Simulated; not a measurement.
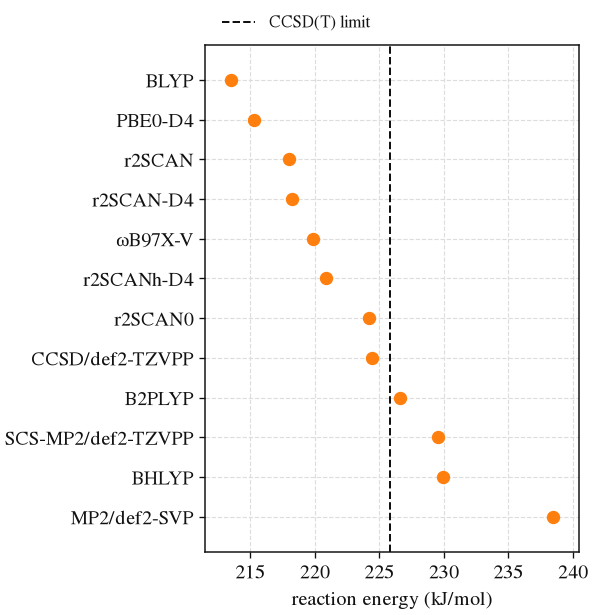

Electronic reaction energy of CH₆B₂O₂ (BOC(B)O) + CH₈OSi₂ (C[SiH](O)[SiH3]) → BSi₂H₇O (B[SiH](O)[SiH3]) + C₂H₇BO₂ (BC(O)OC) (SMILES in brackets) at several levels (functionals in def2-TZVPP unless a basis is named), isolated molecules at PBE0-D4 triple-zeta geometries, minima by their frequencies, no zero-point or thermal terms. The line is frozen-core CCSD(T) at the basis limit (MP2 extrapolated from triple and quadruple zeta, plus CCSD(T) less MP2 in a smaller set). B2PLYP holds a correlation term that converges slowly with the basis, so part of the distance to the limit is basis error. No dispersion term is added to BLYP, r2SCAN, r2SCAN0, B2PLYP and BHLYP. The distance of CCSD/def2-TZVPP, SCS-MP2/def2-TZVPP and MP2/def2-SVP to the limit includes basis error.

> What range do the values span, the line included?

From 213.5 kJ/mol (BLYP) to 238.5 kJ/mol (MP2/def2-SVP).

> What do zero-point energy and temperature add?

Zero-point change 1.3 kJ/mol; at 298.15 K and 1 bar the CCSD(T) limit plus thermal terms gives an enthalpy of reaction of 226.6 and a free energy of 228.2 kJ/mol (harmonic PBE0-D4 modes, ideal gas).

Caveats: one conformer of each flexible molecule.
